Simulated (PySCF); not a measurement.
# C2H5NO (N-methylformamide): r2SCAN/cc-pVDZ

What is the energy change on altering one bond length of C2H5NO (N-methylformamide) at r2SCAN/cc-pVDZ? The job is set up through a Python script.

The results are computed with PySCF 2.14.0.

3 further runs of the same task are left out: 3 set aside as unsound or not needed.

### Step 1. The system as given

C2H5NO: 9 atoms, total charge 0, spin state singlet. SMILES: `CNC=O`. Geometry: relaxed at PBE0-D4/def2-TZVP. This is one conformer, not always the lowest.

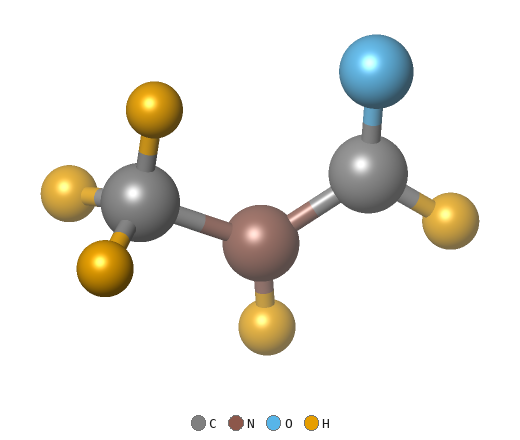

Viewed from a chosen angle; carbon grey, nitrogen brown, oxygen blue, hydrogen amber.

### Step 2. A single-point energy at r2SCAN/cc-pVDZ

Contents of job.py:

```python
from pyscf import gto, dft

mol = gto.M(
    atom='''
C   -0.320000   0.595900  -0.882400
N   -0.338700  -0.404500   0.154300
C    0.657300  -0.546900   1.055200
O    1.660900   0.125800   1.103700
H   -0.361800   0.139400  -1.874400
H   -1.155500   1.292800  -0.777800
H    0.613100   1.148900  -0.787900
H   -1.123200  -1.028900   0.223800
H    0.456500  -1.368700   1.768300
''',
    basis='cc-pvdz',
    charge=0,
    verbose=4,
    max_memory=1860,
)

myscf = dft.RKS(mol, xc='r2scan')
myscf.grids.level = 5
myscf.conv_tol = 1e-10
myscf.kernel()
if not myscf.converged:
    myscf = myscf.newton().run(myscf.mo_coeff, myscf.mo_occ)

e_tot = myscf.e_tot
print('E = %.10f Eh' % e_tot)
```

Started as:

```console
$ OMP_NUM_THREADS=1 python job.py
```

The program printed:

```text
PySCF version 2.14.0

[... 84 lines left out ...]
converged SCF energy = -209.098492893641
E = -209.0984928936 Eh
```

It took 39 s on 1 thread of Arm Neoverse V1, shared host; peak memory 0.45 GiB.

### Step 3. The distorted shape at the same level

Contents of input.py:

```python
from pyscf import gto, dft

mol = gto.Mole()
mol.atom = [
    ('C', (-1.116768, 0.709815, -1.603091)),
    ('N', (-1.135468, -0.290585, -0.566391)),
    ('C', (0.657300, -0.546900, 1.055200)),
    ('O', (1.660900, 0.125800, 1.103700)),
    ('H', (-1.158568, 0.253315, -2.595091)),
    ('H', (-1.952268, 1.406715, -1.498491)),
    ('H', (-0.183668, 1.262815, -1.508591)),
    ('H', (-1.919968, -0.914985, -0.496891)),
    ('H', (0.456500, -1.368700, 1.768300)),
]
mol.max_memory = 1860
mol.charge = 0
mol.verbose = 4
mol.basis = 'cc-pvdz'
mol.build()

mf = dft.RKS(mol, xc='r2scan')
mf.grids.level = 5
mf.conv_tol = 1e-10
mf.kernel()
if not mf.converged:
    mf = mf.newton().run(mf.mo_coeff, mf.mo_occ)

energy = mf.e_tot
print('E(%s) = %.9f' % ('R2SCAN', energy))
```

Started as:

```console
$ OMP_NUM_THREADS=1 python input.py
```

The program printed:

```text
PySCF version 2.14.0

[... 88 lines left out ...]
converged SCF energy = -208.924136780001
E(R2SCAN) = -208.924136780
```

Run time: 44 s. Hardware: 1 thread of Arm Neoverse V1, shared host; peak memory 0.45 GiB.

### Step 4. Results

Level: r2SCAN/cc-pVDZ.

| quantity | value |
| --- | --- |
| first shape: total energy | -209.09849 Eh |
| first shape: dipole moment | 3.76 D |
| first shape: HOMO energy | -5.81 eV |
| first shape: LUMO energy | 0.27 eV |
| first shape: HOMO–LUMO gap | 6.08 eV |
| distorted shape: total energy | -208.92414 Eh |
| distorted shape: dipole moment | 1.87 D |
| distorted shape: HOMO energy | -3.96 eV |
| distorted shape: LUMO energy | -3.28 eV |
| distorted shape: HOMO–LUMO gap | 0.68 eV |
| energy change with the N2–C3 bond stretched from 1.351 to 2.431 Å | 4.744 eV |

**Reading.** One bond (distorted shape) is far stretched, which a spin-restricted single reference describes badly; a broken-symmetry solution may lie lower. With the N2–C3 bond stretched from 1.351 to 2.431 Å the energy rises by 4.74 eV (109 kcal/mol). The first shape isn't relaxed at this level, so the change isn't measured from a minimum. A restricted reference can't describe the breaking bond well at this length.
